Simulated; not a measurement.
# Cd/SiC/Cd: the effect of an inserted layer, part 2 of 6

What does a monolayer at the interface do to tunnelling in Cd/SiC/Cd? Both electrodes are Cd hcp(0001); the barrier is SiC wurtzite(0001) (whole bilayers). In the first transport cell, after relaxation, the nearest pair of electrode and barrier is Cd–C at 2.26 Å, along the normal, at the lower face and Cd–Si at 3.14 Å, at a slant, at the upper one. Added layers are forced onto the same net, whatever their own spacing. All share a net of side 3.03 Å, which strains the lower electrode by +0.0 % and the barrier by -1.9 %, against typed lattice constants near PBE's. The first steps treat the bulk electrodes alone.

PBE DFT, plane waves, PAW files (the session's first sound run).

So far: Set-up; The strained electrode.

**3. Relaxation, 16 atoms**

System of this step: Cd/SiC/Cd. The cell holds 16 atoms: 8 Cd, 4 C and 4 Si. Its edges and angles: a = 3.030 Å, b = 3.030 Å, c = 45.614 Å, α = 90.0°, β = 90.0°, γ = 120.0°. Vacuum lies along c.

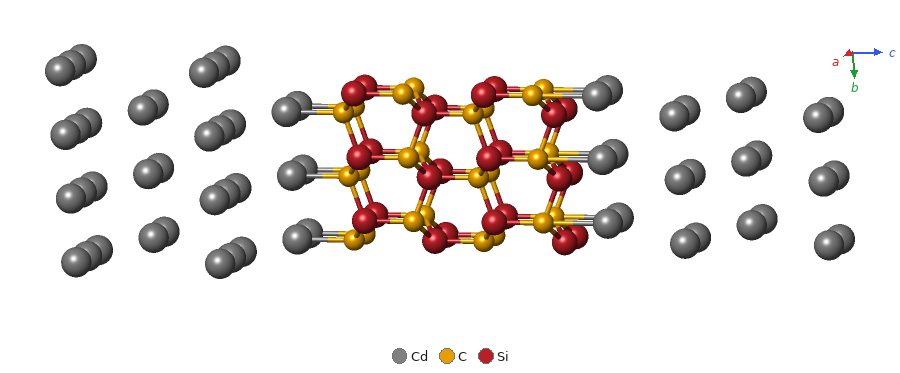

The cell of this step (cadmium grey, carbon orange, silicon red). 2×3×1 cells are drawn. Some periodic images of atoms are drawn too.

Tunnelling depends exponentially on distance, so the interfaces are relaxed first. A short slab in vacuum serves: only the barrier and the layers next to it are taken over, and later cells can add or drop layers in the barrier's middle. The dipole correction removes the field that unlike faces would set up across the vacuum.

input.yaml reads:

```yaml
crystal:
  lattice:
    - [3.03, 0.0, 0.0]
    - [-1.515, 2.6240569735, 0.0]
    - [0.0, 0.0, 45.6139156078]
  atoms:
    - { symbol: Cd, position: [0.0, 0.0, 0.1753850748] }
    - { symbol: Cd, position: [0.33333333, 0.66666667, 0.2378660077] }
    - { symbol: Cd, position: [0.0, 0.0, 0.3003469406] }
    - { symbol: Cd, position: [0.33333333, 0.66666667, 0.3628278735] }
    - { symbol: C, position: [0.33333333, 0.66666667, 0.4121549257] }
    - { symbol: Si, position: [0.66666667, 0.33333333, 0.4260122376] }
    - { symbol: C, position: [0.66666667, 0.33333333, 0.4684854616] }
    - { symbol: Si, position: [0.33333333, 0.66666667, 0.4823427735] }
    - { symbol: C, position: [0.33333333, 0.66666667, 0.5248159975] }
    - { symbol: Si, position: [0.66666667, 0.33333333, 0.5386733094] }
    - { symbol: C, position: [0.66666667, 0.33333333, 0.5811465334] }
    - { symbol: Si, position: [0.33333333, 0.66666667, 0.5950038453] }
    - { symbol: Cd, position: [0.66666667, 0.33333333, 0.6371721265] }
    - { symbol: Cd, position: [0.33333333, 0.66666667, 0.6996530594] }
    - { symbol: Cd, position: [0.66666667, 0.33333333, 0.7621339923] }
    - { symbol: Cd, position: [0.33333333, 0.66666667, 0.8246149252] }
kpoints:
  mp_grid: { grid: [8, 8, 1] }
scf:
  occupations: { method: fermi_dirac, width: 0.1 }
  max_iter: 150
hamiltonian:
  xc: pbe
efield:
  axis: 3
  dipole_correction: true
relax:
  f_tol: 0.04
  max_steps: 60
output:
  forces: true
```

Run with:

```sh
$ dft run input.yaml --threads 4 --pin off --max-ram 10240MiB --backend cpu --events-out ev --progress --plain --runs-dir out
```

Numbers of over 12 decimals in the logs are rounded to 6 here.

The program printed:

```text
[...]
Crystal: 16 atoms, lattice volume = 362.671 Å³
Basis set: ecut = 420 eV, 7005 PW (Γ), exchange–correlation on 48×48×640 points (8 copies of the dense FFT grid, shifted against one another)
Bands: 116, of which v1, the nominal top of the filled ones, is band 96 counted from 1 (95 counted from 0)
Symmetry: 6 space group operations
[...]
k-points: 10 of 64 (time reversal used)
[...]
SCF iter   1: F=—  HF=-69581.277224 eV  |F-HF|=—  |Δ(HF+E_count)|=         —  Δρ=6.61e-3  dr2=4.01e1  ethr=1.77e-3  p=-0.031 e·Å  D=-1.52e-2 V/Å  ΔV_dip=0.70 eV  dr2_dipole=4.31e1  V_vac-E_F(+/−)=4.18/3.49 eV  ⟨swp⟩=7.5  Hψ=4950  notcnv=0  defer=36
efield: sawtooth ramp at fractional position 0.9500 (placed from the atoms, in the widest stretch of the axis that holds none; the zero of the levels goes with the place), width 0.1000; the density the first Hamiltonian is built on has a dipole p = -0.031 e·Å; the dipole correction subtracts the counter field D = -1.52e-2 V/Å, which shifts the + side's vacuum level by +0.70 eV against the − side's; the planar-averaged density in the ramp window peaks in size at 4.5e-5 e/Å³
[...]
SCF iter   2: F=—  HF=-69581.137934 eV  |F-HF|=—  |Δ(HF+E_count)|=   1.39e-1  Δρ=9.85e-3  dr2=1.01e1  ethr=1.77e-3  p=-0.005 e·Å  D=-2.40e-3 V/Å  ΔV_dip=0.11 eV  dr2_dipole=1.93e-1  V_vac-E_F(+/−)=3.74/3.63 eV  ⟨swp⟩=2.9  Hψ=1507  notcnv=0  defer=74
[...]
SCF iter   8: F=-69580.882977 eV  HF=-69580.882983 eV  |F-HF|=6.27e-6  |Δ(HF+E_count)|=   3.60e-6  Δρ=2.83e-5  dr2=7.83e-6  ethr=2.08e-8  p=0.002 e·Å  D=8.01e-4 V/Å  ΔV_dip=-0.04 eV  dr2_dipole=1.92e-7  V_vac-E_F(+/−)=3.71/3.75 eV  ⟨swp⟩=3.6  Hψ=4218  notcnv=0
WARN: efield: at this solve's end the planar-averaged density reaches 1.49e-5 e/Å³ inside the ramp window [0.9281, 0.0719] (bound 1e-5 e/Å³); the window's nearer edge stands 4.72 Å from this solve's nearest atom along the axis. Its work functions, free energy, forces, stress, dipole, levels and responses can be off, and this figure does not tell by how much. A short vacuum, a low `basis.ecutwfc` or `basis.ecutrho_ratio` and negative occupations (`scf.occupations.method`) can put density there. See the manual's quickstart, § The vacuum guard
SCF 1 converged in 8 iterations: F = -69580.882977 eV  dr2 = 7.83e-6
[...]
relax step   1: F+E_penalty+E_count = -69580.88297682 eV  Δ(F+E_penalty+E_count) = +0.000e0 eV  max|allowed force component| = 3.257e0 eV/Å  Δτ_max = 0.0000 Å  (8 SCF iters, dr2 threshold 4.00e-5 eV, accepted)
[...]
SCF iter   1: F=—  HF=-69581.521835 eV  |F-HF|=—  |Δ(HF+E_count)|=         —  Δρ=4.64e-3  dr2=3.10e-1  ethr=1.68e-4  p=0.002 e·Å  D=8.01e-4 V/Å  ΔV_dip=-0.04 eV  dr2_dipole=8.00e-4  V_vac-E_F(+/−)=3.73/3.77 eV  ⟨swp⟩=1.0  Hψ=4233  notcnv=0  defer=64
efield: sawtooth ramp at fractional position 0.9500 (handed on by an earlier solve), width 0.1000; the density the first Hamiltonian is built on has a dipole p = 0.002 e·Å; the dipole correction subtracts the counter field D = 8.01e-4 V/Å, which shifts the + side's vacuum level by -0.04 eV against the − side's; the planar-averaged density in the ramp window peaks in size at 1.5e-5 e/Å³
[...]
SCF iter   2: F=—  HF=-69581.504877 eV  |F-HF|=—  |Δ(HF+E_count)|=   1.70e-2  Δρ=2.90e-3  dr2=3.86e-2  ethr=1.61e-4  p=0.003 e·Å  D=1.32e-3 V/Å  ΔV_dip=-0.06 eV  dr2_dipole=1.08e-3  V_vac-E_F(+/−)=3.67/3.73 eV  ⟨swp⟩=2.1  Hψ=1849  notcnv=0  defer=64
[...]
SCF iter   5: F=-69581.492829 eV  HF=-69581.492834 eV  |F-HF|=5.10e-6  |Δ(HF+E_count)|=   3.34e-5  Δρ=3.74e-5  dr2=1.01e-5  ethr=5.21e-8  p=0.002 e·Å  D=1.07e-3 V/Å  ΔV_dip=-0.05 eV  dr2_dipole=2.44e-7  V_vac-E_F(+/−)=3.68/3.73 eV  ⟨swp⟩=3.0  Hψ=4614  notcnv=0
[...]
SCF 2 converged in 5 iterations: F = -69581.492829 eV  dr2 = 1.01e-5
[...]
relax step   2: F+E_penalty+E_count = -69581.49282873 eV  Δ(F+E_penalty+E_count) = -6.099e-1 eV  max|allowed force component| = 1.318e0 eV/Å  Δτ_max = 0.1948 Å  (5 SCF iters, dr2 threshold 1.00e-4 eV, accepted)
SCF iter   1: F=—  HF=-69581.754180 eV  |F-HF|=—  |Δ(HF+E_count)|=         —  Δρ=5.24e-3  dr2=1.97e-1  ethr=2.35e-3  p=0.002 e·Å  D=1.07e-3 V/Å  ΔV_dip=-0.05 eV  dr2_dipole=1.40e-3  V_vac-E_F(+/−)=3.69/3.74 eV  ⟨swp⟩=4.1  Hψ=2962  notcnv=0  defer=48
[...]
SCF iter   5: F=-69581.726567 eV  HF=-69581.726588 eV  |F-HF|=2.12e-5  |Δ(HF+E_count)|=   7.93e-5  Δρ=5.23e-5  dr2=2.32e-5  ethr=5.21e-8  p=-0.001 e·Å  D=-3.43e-4 V/Å  ΔV_dip=0.02 eV  dr2_dipole=5.27e-6  V_vac-E_F(+/−)=3.70/3.68 eV  ⟨swp⟩=3.2  Hψ=4493  notcnv=0
[...]
SCF 3 converged in 5 iterations: F = -69581.726567 eV  dr2 = 2.32e-5
relax step   3: F+E_penalty+E_count = -69581.72656731 eV  Δ(F+E_penalty+E_count) = -2.337e-1 eV  max|allowed force component| = 2.040e-1 eV/Å  Δτ_max = 0.1954 Å  (5 SCF iters, dr2 threshold 1.00e-4 eV, accepted)
[...]
relax step   4: F+E_penalty+E_count = -69581.77724642 eV  Δ(F+E_penalty+E_count) = -5.068e-2 eV  max|allowed force component| = 1.070e-1 eV/Å  Δτ_max = 0.1596 Å  (7 SCF iters, dr2 threshold 2.60e-6 eV, accepted)
[...]
relax step   5: F+E_penalty+E_count = -69581.77542939 eV  Δ(F+E_penalty+E_count) = +1.817e-3 eV  max|allowed force component| = 4.499e-1 eV/Å  Δτ_max = 0.1669 Å  (8 SCF iters, rejected (line search))
[...]
relax step   6: F+E_penalty+E_count = -69581.78553749 eV  Δ(F+E_penalty+E_count) = -8.291e-3 eV  max|allowed force component| = 3.262e-2 eV/Å  Δτ_max = 0.0816 Å  (8 SCF iters, accepted)
[...]
relax step   7: F+E_penalty+E_count = -69581.78851727 eV  Δ(F+E_penalty+E_count) = -2.980e-3 eV  max|allowed force component| = 5.451e-2 eV/Å  Δτ_max = 0.0993 Å  (8 SCF iters, accepted)
SCF iter   1: F=—  HF=-69581.790105 eV  |F-HF|=—  |Δ(HF+E_count)|=         —  Δρ=1.28e-3  dr2=1.18e-2  ethr=1.16e-4  p=-0.001 e·Å  D=-3.12e-4 V/Å  ΔV_dip=0.01 eV  dr2_dipole=2.93e-3  V_vac-E_F(+/−)=3.68/3.66 eV  ⟨swp⟩=4.5  Hψ=2704  notcnv=0  defer=66
[...]
SCF iter   7: F=-69581.789062 eV  HF=-69581.789062 eV  |F-HF|=7.33e-8  |Δ(HF+E_count)|=  1.31e-10  Δρ=2.07e-6  dr2=9.61e-8  ethr=5.21e-11  p=0.001 e·Å  D=3.11e-4 V/Å  ΔV_dip=-0.01 eV  dr2_dipole=2.83e-9  V_vac-E_F(+/−)=3.67/3.69 eV  ⟨swp⟩=5.0  Hψ=4110  notcnv=0
SCF 8 converged in 7 iterations: F = -69581.789062 eV  dr2 = 9.61e-8
relax step   8: F+E_penalty+E_count = -69581.78906229 eV  Δ(F+E_penalty+E_count) = -5.450e-4 eV  max|allowed force component| = 1.557e-2 eV/Å  Δτ_max = 0.0604 Å  (7 SCF iters, accepted)
SCF converged after 7 iterations
Free energy (F): -69581.789062 eV
[...]
Internal energy: -69581.645374 eV  (E = F + TS)
E sigma→0 (E₀):  -69581.717218 eV
Entropy (-TS):   -0.143688 eV (-8.981 meV/atom)
Fermi energy:    8.268273 eV
Dipole field:    D = 0.000364 V/Å  (p = 0.000729 e·Å, saw-weighted, corrected)
Work function:   Φ+ = 3.6720 eV   Φ− = 3.6887 eV
Levels:          The Fermi level and band energies are counted from a zero that moves with the ramp; work functions are not
[...]
--- Forces (eV/Å), atoms counted from 1 ---
  atom   1  Cd     0.00000000     0.00000000     0.00138818
  atom   2  Cd     0.00000000    -0.00000000     0.00416500
  atom   3  Cd    -0.00000000     0.00000000    -0.01557010
  atom   4  Cd     0.00000000    -0.00000000     0.00826586
  atom   5  C      0.00000000    -0.00000000    -0.00291472
  atom   6  Si     0.00000000     0.00000000     0.00290444
  atom   7  C      0.00000000     0.00000000    -0.00110070
  atom   8  Si     0.00000000    -0.00000000     0.00749811
  atom   9  C      0.00000000    -0.00000000    -0.00033620
  atom  10  Si     0.00000000     0.00000000     0.01359924
  atom  11  C      0.00000000     0.00000000    -0.00414190
  atom  12  Si     0.00000000    -0.00000000     0.00141143
  atom  13  Cd    -0.00000000     0.00000000    -0.01425781
  atom  14  Cd    -0.00000000     0.00000000     0.00971709
  atom  15  Cd     0.00000000    -0.00000000    -0.01013415
  atom  16  Cd     0.00000000     0.00000000    -0.00050086
  max |Σ_I F_I| component: 7.11e-6 eV/Å
--- Relaxed structure (8 steps of the walk, 7 accepted, 0 SCFs on fresh bases) ---
  F+E_penalty+E_count = -69581.78906229 eV   max|allowed force component| = 1.557e-2 eV/Å
  atoms:
    - { symbol: Cd, position: [-1.5996884253957486e-17, -3.2381504919366264e-17, 0.181787] }
    - { symbol: Cd, position: [0.333333, 0.666667, 0.245617] }
[...]
- { symbol: Cd, position: [0.333333, 0.666667, 0.359609] }
    - { symbol: C, position: [0.333333, 0.666667, 0.409209] }
    - { symbol: Si, position: [0.666667, 0.333333, 0.421338] }
    - { symbol: C, position: [0.666667, 0.333333, 0.464034] }
    - { symbol: Si, position: [0.333333, 0.666667, 0.477279] }
    - { symbol: C, position: [0.333333, 0.666667, 0.519721] }
    - { symbol: Si, position: [0.666667, 0.333333, 0.533109] }
    - { symbol: C, position: [0.666667, 0.333333, 0.575731] }
    - { symbol: Si, position: [0.333333, 0.666667, 0.589643] }
    - { symbol: Cd, position: [0.666667, 0.333333, 0.646705] }
    - { symbol: Cd, position: [0.333333, 0.666667, 0.706133] }
    - { symbol: Cd, position: [0.666667, 0.333333, 0.765955] }
    - { symbol: Cd, position: [0.333333, 0.666667, 0.829453] }
```

The job ended after 2.8 min (4 threads of Intel Xeon at 2.50GHz (Skylake/Cascade Lake), shared host; peak memory 1.2 GiB).

Step by step:

```csv
step,energy less that of the first step (eV),largest force component (eV/Å)
1,0.0000,3.2565
2,-0.6099,1.3176
3,-0.8436,0.2040
4,-0.8943,0.1070
5,-0.8925,0.4499
6,-0.9026,0.0326
7,-0.9055,0.0545
8,-0.9061,0.0156
```

Relaxation step 5 was tried and not accepted.

Forces are held to the 6 operations that the run works with; a distortion that breaks them can't arise in this run.

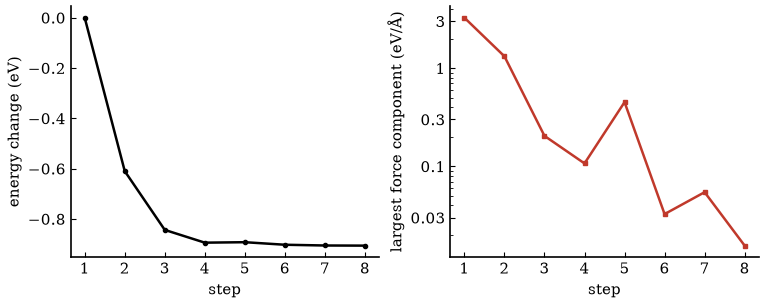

Energy and largest force along the relaxation.

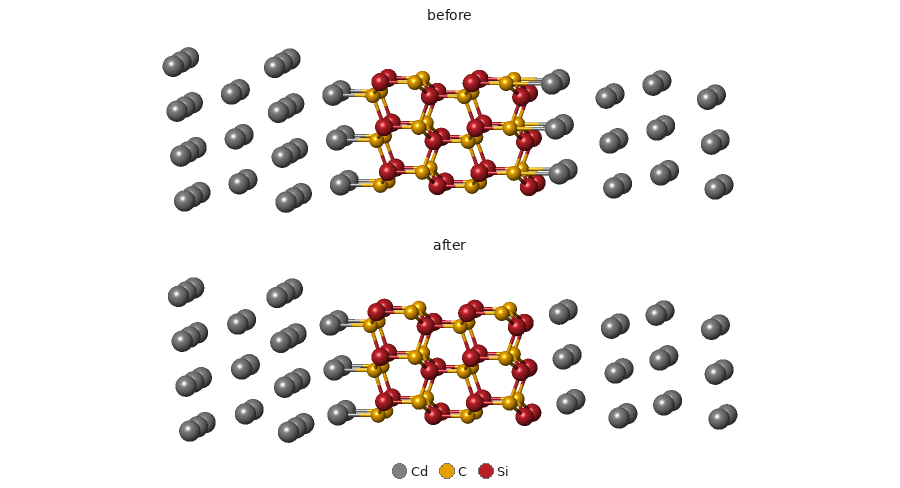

The structure before and after the relaxation, drawn at the same scale.

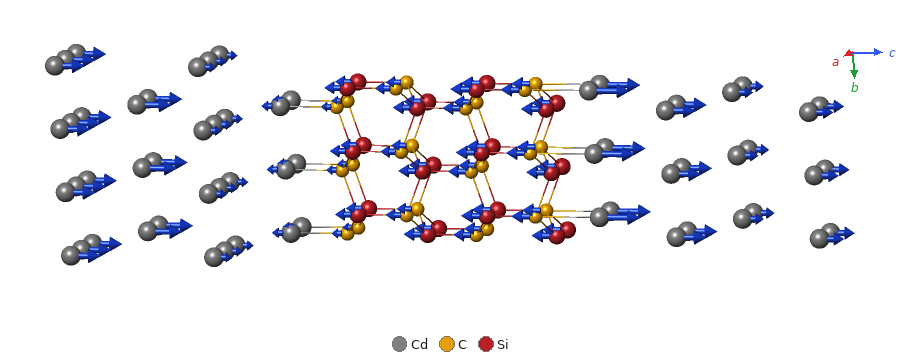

Displacements in the relaxation, exaggerated; the longest in the cell stands for 0.43 Å. 2×3×1 cells are drawn. Some periodic images of atoms are drawn too.

The atoms that moved most (Å):

```csv
atom,dx,dy,dz,length
Cd13,0.000,0.000,0.435,0.435
Cd2,0.000,0.000,0.354,0.354
Cd14,0.000,0.000,0.296,0.296
Cd1,0.000,0.000,0.292,0.292
Si10,0.000,0.000,-0.254,0.254
C11,0.000,0.000,-0.247,0.247
Si12,0.000,0.000,-0.245,0.245
C9,0.000,0.000,-0.232,0.232
```

The relaxed structure:

```cif
data_structure
_symmetry_space_group_name_H-M 'P 1'
_symmetry_Int_Tables_number 1
_cell_length_a 3.0300
_cell_length_b 3.0300
_cell_length_c 45.6139
_cell_angle_alpha 90.000
_cell_angle_beta 90.000
_cell_angle_gamma 120.000
_cell_volume 362.67
loop_
_atom_site_label
_atom_site_type_symbol
_atom_site_fract_x
_atom_site_fract_y
_atom_site_fract_z
_atom_site_occupancy
Cd1 Cd 0.00000 0.00000 0.18179 1
Cd2 Cd 0.33333 0.66667 0.24562 1
Cd3 Cd 0.00000 0.00000 0.30331 1
Cd4 Cd 0.33333 0.66667 0.35961 1
C5 C 0.33333 0.66667 0.40921 1
Si6 Si 0.66667 0.33333 0.42134 1
C7 C 0.66667 0.33333 0.46403 1
Si8 Si 0.33333 0.66667 0.47728 1
C9 C 0.33333 0.66667 0.51972 1
Si10 Si 0.66667 0.33333 0.53311 1
C11 C 0.66667 0.33333 0.57573 1
Si12 Si 0.33333 0.66667 0.58964 1
Cd13 Cd 0.66667 0.33333 0.64670 1
Cd14 Cd 0.33333 0.66667 0.70613 1
Cd15 Cd 0.66667 0.33333 0.76596 1
Cd16 Cd 0.33333 0.66667 0.82945 1
```

Numbers from this step:

- free energy: -69581.7891 eV
- Fermi energy: 8.268 eV

The largest force component on a free atom ends at 0.016 eV/Å. At one or more of this run's solves the program warned of density in the dipole ramp over its bound, where dipole, forces and levels can be off.

(Part 2 of 6 ends here.)

[Logs are printed without paths, hosts, clocks, repeated set-up lines and the standing remarks that a program may print on its own settings, such as how far it seeks lower states.]

[Hosts, paths, dates, database ids (printed as entryN), source tags and the programs' standing remarks are cut or masked in the printed files.]
